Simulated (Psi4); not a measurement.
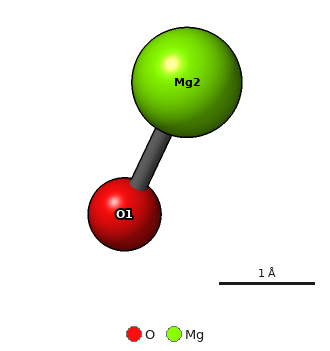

*The structure (ball-and-stick view, seen at an oblique angle; atoms are numbered from 1 in the order of the input). Sticks mark near contacts.*

**Energy and gradient calculation, with input and output: MgO (charge −1)**

- system: MgO (magnesium oxide), charge −1, multiplicity 2
- method: HF/3-21G, UHF (Psi4 1.11)

The run did not end well. The geometry is that of the parent species in another charge or spin state. The geometry comes from this level: PBE0-D4/def2-TZVP.

**The input (job.dat)**
```
memory 2200 mb

molecule system {
  -1 2
  O      0.000000     0.000000    -0.045320
  Mg     0.000000     0.000000     1.687290
  symmetry c1
  no_reorient
  no_com
}

set basis 3-21G
set reference uhf
set puream true
set e_convergence 1e-09
set d_convergence 1e-06
set scf_type pk
set maxiter 100
set soscf true
set soscf_start_convergence 0.001

result, w = gradient('hf', return_wfn=True)
oeprop(w, 'MULLIKEN_CHARGES', 'QUADRUPOLE', 'MAYER_INDICES', title='HF')
print_variables()
```

Hardware: 1 thread of Intel Xeon @ 2.50GHz (Skylake/Cascade Lake), 189 GiB of memory available, shared host.

Command:
```bash
psi4 job.dat job.out -n 1
```

**Log**
```
Psi4 1.11 release

gradient() will perform analytic gradient computation.

   => Loading Basis Set <=

    Name: 3-21G
    Role: ORBITAL
    Keyword: BASIS

         ---------------------------------------------------------
                                   SCF
                              UHF Reference
                        1 Threads,   2098 MiB Core
         ---------------------------------------------------------

  ==> Geometry <==

    Molecular point group: c1
    Full point group: C_inf_v

    Geometry (in Angstrom), charge = -1, multiplicity = 2:

       Center              X                  Y                   Z               Mass
    ------------   -----------------  -----------------  -----------------  -----------------
         O            0.000000000000     0.000000000000    -0.045320000000    15.994914619570
         MG           0.000000000000     0.000000000000     1.687290000000    23.985041697000

  Running in c1 symmetry.

  Rotational constants: A = ************  B =      0.24676  C =      0.24676 [cm^-1]
  Rotational constants: A = ************  B =   7397.55775  C =   7397.55775 [MHz]
  Nuclear repulsion =   29.320511958444200

  Charge       = -1
  Multiplicity = 2
  Electrons    = 21
  Nalpha       = 11
  Nbeta        = 10

  ==> Algorithm <==

  SCF Algorithm Type is PK.
  DIIS enabled.
  MOM disabled.
  Fractional occupation disabled.
  Guess Type is SAD.
  Energy threshold   = 1.00e-09
  Density threshold  = 1.00e-06
  Integral threshold = 1.00e-12

  ==> Primary Basis <==

  Basis Set: 3-21G
    Blend: 3-21G
    Number of shells: 12
    Number of basis functions: 22
    Number of Cartesian functions: 22
    Spherical Harmonics?: true
    Max angular momentum: 1

  ==> Integral Setup <==

  Using in-core PK algorithm.
   Calculation information:
      Number of atoms:                   2
      Number of AO shells:              12
      Number of primitives:             24
      Number of atomic orbitals:        22
      Number of basis functions:        22

      Integral cutoff                 1.00e-12
      Number of threads:                 1

  Performing in-core PK
  Using 64262 doubles for integral storage.
  We computed 2997 shell quartets total.
  Whereas there are 3081 unique shell quartets.

  ==> DiskJK: Disk-Based J/K Matrices <==

    J tasked:                  Yes
    K tasked:                  Yes
    wK tasked:                  No
    Memory [MiB]:             1573
    Schwarz Cutoff:          1E-12

  Minimum eigenvalue in the overlap matrix is 1.0760781068E-01.
  Reciprocal condition number of the overlap matrix is 4.0116510754E-02.
    Using symmetric orthogonalization.

  ==> Pre-Iterations <==

  SCF Guess: Superposition of Atomic Densities via on-the-fly atomic UHF (no occupation information).

   -------------------------
    Irrep   Nso     Nmo
   -------------------------
     A         22      22
   -------------------------
    Total      22      22
   -------------------------

  ==> Iterations <==

                        Total Energy        Delta E     RMS |[F,P]|

   @UHF iter SAD:  -271.83030264563439   -2.71830e+02   0.00000e+00
   @UHF iter   1:  -272.47754456696714   -6.47242e-01   3.67026e-02 ADIIS/DIIS
   @UHF iter   2:  -269.69127067578114    2.78627e+00   9.13010e-02 ADIIS/DIIS
   @UHF iter   3:  -272.72393478089703   -3.03266e+00   2.26443e-02 ADIIS/DIIS
   @UHF iter   4:  -272.82746936497023   -1.03535e-01   3.80211e-03 ADIIS/DIIS
   @UHF iter   5:  -272.83239897537027   -4.92961e-03   7.93927e-04 ADIIS/DIIS
   @UHF iter   6:  -272.83389297005999   -1.49399e-03   8.41377e-04 SOSCF, nmicro=5
   @UHF iter   7:  -272.82937458446588    4.51839e-03   1.13974e-03 SOSCF, nmicro=5
   @UHF iter   8:  -272.82508524548075    4.28934e-03   1.59446e-03 ADIIS/DIIS
   @UHF iter   9:  -272.83042722303315   -5.34198e-03   7.55241e-04 ADIIS/DIIS
   @UHF iter  10:  -272.83004632001183    3.80903e-04   6.17458e-04 SOSCF, nmicro=5
   @UHF iter  11:  -272.82859561610439    1.45070e-03   8.72952e-04 SOSCF, nmicro=5
Did not take a SOSCF step, using normal convergence methods
   @UHF iter  12:  -268.31433295738668    4.51426e+00   1.42588e-01 ADIIS
   @UHF iter  13:  -272.82595485164586   -4.51162e+00   1.62231e-03 ADIIS/DIIS
   @UHF iter  14:  -272.82803237659294   -2.07752e-03   1.29318e-03 ADIIS/DIIS
   @UHF iter  15:  -272.82829712544492   -2.64749e-04   1.20798e-03 ADIIS/DIIS
   @UHF iter  16:  -272.82875692536993   -4.59800e-04   2.82675e-04 ADIIS/DIIS
   @UHF iter  17:  -272.82912106984566   -3.64144e-04   2.37749e-04 SOSCF, nmicro=5
   @UHF iter  18:  -272.82468129859512    4.43977e-03   1.30644e-03 SOSCF, nmicro=5
   @UHF iter  19:  -272.82783471613175   -3.15342e-03   5.83436e-04 ADIIS/DIIS
   @UHF iter  20:  -272.82901449059085   -1.17977e-03   2.43368e-04 SOSCF, nmicro=5
   @UHF iter  21:  -272.82296940511856    6.04509e-03   1.61738e-03 SOSCF, nmicro=5
   @UHF iter  22:  -272.82698080554172   -4.01140e-03   4.71103e-04 ADIIS/DIIS
   @UHF iter  23:  -272.82968225006272   -2.70144e-03   1.05010e-03 SOSCF, nmicro=5
   @UHF iter  24:  -272.82838334007687    1.29891e-03   4.82429e-04 ADIIS/DIIS
   @UHF iter  25:  -272.82967367699206   -1.29034e-03   1.40741e-03 SOSCF, nmicro=5
   @UHF iter  26:  -272.82859265134471    1.08103e-03   4.41705e-04 ADIIS/DIIS
   @UHF iter  27:  -272.82975707263080   -1.16442e-03   1.44503e-03 SOSCF, nmicro=5
   @UHF iter  28:  -272.82867508400176    1.08199e-03   4.17435e-04 ADIIS/DIIS
   @UHF iter  29:  -272.82931991501846   -6.44831e-04   2.59297e-04 SOSCF, nmicro=5
   @UHF iter  30:  -272.82577244320026    3.54747e-03   1.20368e-03 SOSCF, nmicro=5
   @UHF iter  31:  -272.82952485068631   -3.75241e-03   2.33818e-03 ADIIS/DIIS
   @UHF iter  32:  -272.82929334353781    2.31507e-04   2.42961e-04 ADIIS/DIIS
   @UHF iter  33:  -272.82908679382695    2.06550e-04   3.77559e-04 SOSCF, nmicro=5
   @UHF iter  34:  -272.82117708835989    7.90971e-03   2.35256e-03 SOSCF, nmicro=5
   @UHF iter  35:  -272.82661297250240   -5.43588e-03   5.61598e-04 ADIIS/DIIS
   @UHF iter  36:  -272.82944407923623   -2.83111e-03   2.79626e-04 SOSCF, nmicro=5
   @UHF iter  37:  -272.82713332231214    2.31076e-03   1.17857e-03 SOSCF, nmicro=5
   @UHF iter  38:  -272.78426747678157    4.28658e-02   8.76226e-03 ADIIS/DIIS
   @UHF iter  39:  -272.82920951747894   -4.49420e-02   4.25465e-04 ADIIS/DIIS
   @UHF iter  40:  -272.82893309026201    2.76427e-04   3.48171e-04 SOSCF, nmicro=5
   @UHF iter  41:  -272.76898237817363    5.99507e-02   9.66459e-03 SOSCF, nmicro=5
   @UHF iter  42:  -272.82002457858368   -5.10422e-02   2.38767e-03 ADIIS/DIIS
   @UHF iter  43:  -272.82849866590664   -8.47409e-03   5.24090e-04 ADIIS/DIIS
   @UHF iter  44:  -272.82795944907537    5.39217e-04   8.86422e-04 SOSCF, nmicro=5
   @UHF iter  45:  -272.81881972476634    9.13972e-03   7.77761e-03 SOSCF, nmicro=5
   @UHF iter  46:  -272.86419755366489   -4.53778e-02   2.23213e-03 ADIIS/DIIS
   @UHF iter  47:  -272.82844635982286    3.57512e-02   4.48133e-04 ADIIS/DIIS
   @UHF iter  48:  -272.82812158560569    3.24774e-04   6.18521e-04 SOSCF, nmicro=5
Did not take a SOSCF step, using normal convergence methods
   @UHF iter  49:  -268.52241158362204    4.30571e+00   7.83809e-02 ADIIS/DIIS
   @UHF iter  50:  -272.86601793589398   -4.34361e+00   1.97909e-03 ADIIS/DIIS
   @UHF iter  51:  -272.82834822673198    3.76697e-02   3.38190e-04 ADIIS/DIIS
   @UHF iter  52:  -272.82766690811212    6.81319e-04   7.48825e-04 SOSCF, nmicro=5
   @UHF iter  53:  -272.83063773437470   -2.97083e-03   9.71851e-04 SOSCF, nmicro=5
   @UHF iter  54:  -272.82878421622235    1.85352e-03   5.79735e-04 SOSCF, nmicro=5
Did not take a SOSCF step, using normal convergence methods
   @UHF iter  55:  -271.76893339095892    1.05985e+00   5.04229e-02 ADIIS/DIIS
   @UHF iter  56:  -272.84538565756003   -1.07645e+00   2.07448e-03 ADIIS/DIIS
   @UHF iter  57:  -272.82811792414083    1.72677e-02   3.60064e-04 ADIIS/DIIS
   @UHF iter  58:  -272.82802835915112    8.95650e-05   5.10545e-04 SOSCF, nmicro=5
   @UHF iter  59:  -272.83370787417164   -5.67952e-03   3.43725e-03 SOSCF, nmicro=5
   @UHF iter  60:  -272.83106647091694    2.64140e-03   1.19164e-03 ADIIS/DIIS
   @UHF iter  61:  -272.82819282689127    2.87364e-03   2.43498e-04 ADIIS/DIIS
   @UHF iter  62:  -272.82835914796016   -1.66321e-04   2.26581e-04 SOSCF, nmicro=5
Did not take a SOSCF step, using normal convergence methods
   @UHF iter  63:  -271.96283310456027    8.65526e-01   3.68783e-02 ADIIS/DIIS
   @UHF iter  64:  -272.83491791564757   -8.72085e-01   1.88324e-03 ADIIS/DIIS
   @UHF iter  65:  -272.82796286440760    6.95505e-03   1.56033e-03 ADIIS/DIIS
   @UHF iter  66:  -272.82827012122772   -3.07257e-04   1.46992e-03 ADIIS/DIIS
   @UHF iter  67:  -272.82716870398116    1.10142e-03   6.63982e-04 ADIIS/DIIS
   @UHF iter  68:  -272.82815002248788   -9.81319e-04   4.80711e-04 SOSCF, nmicro=5
   @UHF iter  69:  -272.81772361199620    1.04264e-02   7.47159e-03 SOSCF, nmicro=5
   @UHF iter  70:  -271.95108682537978    8.66637e-01   5.62420e-02 ADIIS/DIIS
   @UHF iter  71:  -272.82743481091620   -8.76348e-01   9.76026e-04 ADIIS/DIIS
   @UHF iter  72:  -272.82535330413276    2.08151e-03   1.31270e-03 SOSCF, nmicro=5
   @UHF iter  73:  -272.82762855446566   -2.27525e-03   3.31553e-04 ADIIS/DIIS
   @UHF iter  74:  -272.82484741914567    2.78114e-03   1.57785e-03 SOSCF, nmicro=5
   @UHF iter  75:  -272.82749644741415   -2.64903e-03   3.40913e-04 ADIIS/DIIS
   @UHF iter  76:  -272.82475883343795    2.73761e-03   1.62169e-03 SOSCF, nmicro=5
   @UHF iter  77:  -272.82746541304482   -2.70658e-03   3.39708e-04 ADIIS/DIIS
   @UHF iter  78:  -272.82765493669496   -1.89524e-04   6.40605e-04 SOSCF, nmicro=5
   @UHF iter  79:  -272.80433223838855    2.33227e-02   3.90066e-03 SOSCF, nmicro=5
   @UHF iter  80:  -272.82340548380688   -1.90732e-02   8.14745e-04 ADIIS/DIIS
   @UHF iter  81:  -272.82844640253921   -5.04092e-03   6.55020e-04 SOSCF, nmicro=5
   @UHF iter  82:  -272.82712925791964    1.31714e-03   4.01188e-04 SOSCF, nmicro=5
   @UHF iter  83:  -272.82835229762270   -1.22304e-03   7.21169e-04 SOSCF, nmicro=5
   @UHF iter  84:  -272.82657497278007    1.77732e-03   6.82335e-04 SOSCF, nmicro=5
   @UHF iter  85:  -272.82759470037570   -1.01973e-03   2.94928e-04 SOSCF, nmicro=5
Did not take a SOSCF step, using normal convergence methods
   @UHF iter  86:  -271.64885144192749    1.17874e+00   4.62515e-02 ADIIS/DIIS
   @UHF iter  87:  -272.82806000781920   -1.17921e+00   1.93195e-04 ADIIS/DIIS
   @UHF iter  88:  -272.82821072199573   -1.50714e-04   6.27510e-04 SOSCF, nmicro=5
   @UHF iter  89:  -272.82691643565448    1.29429e-03   5.05899e-04 SOSCF, nmicro=5
   @UHF iter  90:  -272.82846397415801   -1.54754e-03   6.89354e-04 SOSCF, nmicro=5
   @UHF iter  91:  -272.82652640318781    1.93757e-03   7.18888e-04 SOSCF, nmicro=5
   @UHF iter  92:  -272.82762802340625   -1.10162e-03   2.59370e-04 SOSCF, nmicro=5
   @UHF iter  93:  -272.72085304896189    1.06775e-01   1.41670e-02 SOSCF, nmicro=5
   @UHF iter  94:  -272.75899324889514   -3.81402e-02   1.31712e-02 ADIIS/DIIS
   @UHF iter  95:  -272.82836261363525   -6.93694e-02   4.63188e-04 ADIIS/DIIS
   @UHF iter  96:  -272.82833876230325    2.38513e-05   6.21274e-04 SOSCF, nmicro=5
   @UHF iter  97:  -272.82704375914216    1.29500e-03   4.04109e-04 SOSCF, nmicro=5
   @UHF iter  98:  -272.82838922126604   -1.34546e-03   7.19877e-04 SOSCF, nmicro=5
   @UHF iter  99:  -272.82659927121472    1.78995e-03   6.73348e-04 SOSCF, nmicro=5
   @UHF iter 100:  -272.82761292967848   -1.01366e-03   2.89430e-04 SOSCF, nmicro=5

PsiException: Could not converge SCF iterations in 100 iterations.

  Failed to converge.

psi4.driver.p4util.exceptions.SCFConvergenceError: Could not converge SCF iterations in 100 iterations.

Printing out the relevant lines from the Psithon --> Python processed input file:
    core.set_global_option("D_CONVERGENCE", 1e-06)
    core.set_global_option("SCF_TYPE", "pk")
    core.set_global_option("MAXITER", 100)
    core.set_global_option("SOSCF", "true")
    core.set_global_option("SOSCF_START_CONVERGENCE", 0.001)
--> result, w = gradient('hf', return_wfn=True)
    oeprop(w, 'MULLIKEN_CHARGES', 'QUADRUPOLE', 'MAYER_INDICES', title='HF')
    print_variables()

!-------------------------------------------------------!
!                                                       !
!  Could not converge SCF iterations in 100 iterations. !
!                                                       !
!-------------------------------------------------------!

    Psi4 run time: 0:00:02.96
```

**What the run reported**

```tsv
quantity	value
outcome	not converged
wall time	6 s
peak memory	0.18 GiB
```

The run did not converge: “Could not converge SCF iterations in 100 iterations.” Its last values are not results.
